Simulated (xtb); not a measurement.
## Run report: CH4N2Si, energy and gradient calculation

The run: energy and gradient calculation of CH4N2Si, SMILES N[SiH]1C=N1. Method and program: GFN-FF (xtb 6.7.1).

The geometry was optimised with GFN2-xTB.

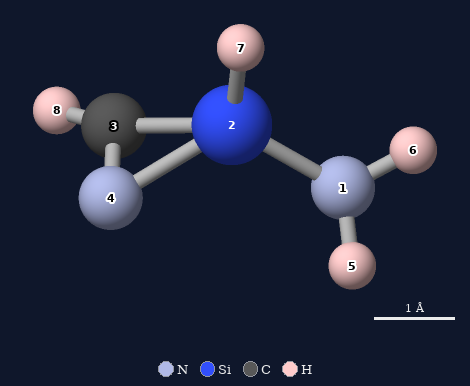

*The input geometry (ball-and-stick view, seen at a tilt; atoms are numbered from 1 in the order of the input).*

**The input (geom.xyz)**
```
8

N     -0.69566300     1.26772000    -0.20652600
Si     0.53462000     0.11900500     0.13281100
C      0.02201000    -1.62110800     0.33830800
N      0.47834700    -1.38208100    -0.84332200
H     -0.95196100     1.43644600    -1.16602600
H     -0.73498400     2.12136300     0.32440100
H      1.81113500     0.55014400     0.64594200
H     -0.37150500    -2.54858800     0.71861200
```

Hardware: 1 thread of Intel Xeon (Granite Rapids), 64 GiB of memory available, shared host.

Command:
```bash
xtb geom.xyz --grad --chrg 0 --gfnff > geom.out
```

**What the program printed**
```
* xtb version 6.7.1
   ID    Z sym.   atoms
    1    7 N      1, 4
    2   14 Si     2
    3    6 C      3
    4    1 H      5-8

           -------------------------------------------------
          |                Calculation Setup                |
           -------------------------------------------------

          program call               : xtb geom.xyz --grad --chrg 0 --gfnff
          coordinate file            : geom.xyz
          omp threads                :                     1

          ==================== Thresholds ====================
          CN  :   150.00000
          rep :   500.00000
          disp:  2500.00000
          HB1 :   250.00000
          HB2 :   450.00000

          Pauling EN used:
          Z : 1  EN :  2.20
          Z : 6  EN :  2.55
          Z : 7  EN :  3.04
          Z :14  EN :  1.90
          electric field strengths (au): 0.000

           -------------------------------------------------
          |           Force Field Initialization            |
           -------------------------------------------------

          distances ...
          ----------------------------------------
          generating topology and atomic info file ...
          pair mat ...
          computing topology distances matrix with Floyd-Warshall algo ...
          making topology EEQ charges ...
          #fragments for EEQ constrain: 1
          ----------------------------------------
          generating topology and atomic info file ...
          pair mat ...
          computing topology distances matrix with Floyd-Warshall algo ...
          making topology EEQ charges ...
          #fragments for EEQ constrain: 1
          rings ...
          # BATM   24
          # H in HB   4

  atom   neighbors  erfCN metchar sp-hybrid imet pi  qest     coordinates
    1  N       3    2.79   0.00         3    0    0  -0.343   -1.314613    2.395644   -0.390278
    2  Si      4    3.48   0.02         3    0    0   0.245    1.010285    0.224887    0.250976
    3  C       3    2.78   0.00         2    0    1   0.005    0.041593   -3.063450    0.639309
    4  N       2    1.92   0.00         2    0    1  -0.245    0.903945   -2.611755   -1.593648
    5  H       1    0.98   0.00         0    0    0   0.141   -1.798946    2.714490   -2.203470
    6  H       1    0.98   0.00         0    0    0   0.141   -1.388918    4.008795    0.613029
    7  H       1    0.96   0.01         0    0    0   0.003    3.422549    1.039621    1.220653
    8  H       1    0.97   0.00         0    0    0   0.052   -0.702043   -4.816133    1.357980

          #atoms :   8
          #bonds :   8
          #angl  :   13
          #tors  :   16
          #nmol  :   1
          #optfrag :   1
           -------------------------------------------------
          |                   G F N - F F                   |
          |          A general generic force-field          |
          |                  Version 1.0.3                  |
           -------------------------------------------------
          Number of HB bonds (bound hydrogen)     114
          Number of HB bonds (unbound hydrogen)   30
          Number of XB bonds                      0

 E+G (total)                   0 d,  0 h,  0 min,  0.000 sec
 distance/D3 list               ...        0 min,  0.000 sec (  0.849%)
 non bonded repulsion           ...        0 min,  0.000 sec ( 13.389%)
 dCN                            ...        0 min,  0.000 sec (  4.176%)
 EEQ energy and q               ...        0 min,  0.000 sec (  8.091%)
 D3                             ...        0 min,  0.000 sec ( 10.452%)
 EEQ gradient                   ...        0 min,  0.000 sec (  2.102%)
 bonds                          ...        0 min,  0.000 sec (  7.541%)
 bend and torsion               ...        0 min,  0.000 sec ( 19.914%)
 bonded ATM                     ...        0 min,  0.000 sec (  4.394%)
 HB/XB (incl list setup)        ...        0 min,  0.000 sec ( 23.062%)

         :::::::::::::::::::::::::::::::::::::::::::::::::::::
         ::                     SUMMARY                     ::
         :::::::::::::::::::::::::::::::::::::::::::::::::::::
         :: total energy              -1.336557715541 Eh    ::
         :: gradient norm              0.097832372347 Eh/a0 ::
         ::.................................................::
         :: bond energy               -1.396336293092 Eh    ::
         :: angle energy               0.052665316848 Eh    ::
         :: torsion energy             0.002305920665 Eh    ::
         :: repulsion energy           0.051000242806 Eh    ::
         :: electrostat energy        -0.043094376508 Eh    ::
         :: dispersion energy         -0.003096737043 Eh    ::
         :: HB energy                 -0.000000000014 Eh    ::
         :: XB energy                  0.000000000000 Eh    ::
         :: bonded atm energy         -0.000001789203 Eh    ::
         :: external energy            0.000000000000 Eh    ::
         :: add. restraining           0.000000000000 Eh    ::
         :: total charge               0.000000000000 e     ::
         :::::::::::::::::::::::::::::::::::::::::::::::::::::

           -------------------------------------------------
          |                Property Printout                |
           -------------------------------------------------

molecular dipole:
                 x           y           z       tot (Debye)
 q only:        0.001       0.602       0.528       2.034

           -------------------------------------------------
          | TOTAL ENERGY               -1.336557715541 Eh   |
          | GRADIENT NORM               0.097832372347 Eh/α |
           -------------------------------------------------
########################################################################
[WARNING] Runtime exception occurred
-1- gfnff_setup: Could not read topology file.
########################################################################

------------------------------------------------------------------------
------------------------------------------------------------------------
 total:
 *  cpu-time:     0 d,  0 h,  0 min,  0.003 sec
 * ratio c/w:     0.999 speedup
 SCF:
 *  cpu-time:     0 d,  0 h,  0 min,  0.000 sec
 * ratio c/w:     0.999 speedup
```

**Standard error**
```
normal termination of xtb
```

**Summary**

- outcome: converged
- total energy: −1.336558 hartree
- dispersion energy: −0.003097 hartree
- largest force: 3.560 eV/Å
- dipole moment: 2.04 D
- peak memory: 0.071 GiB
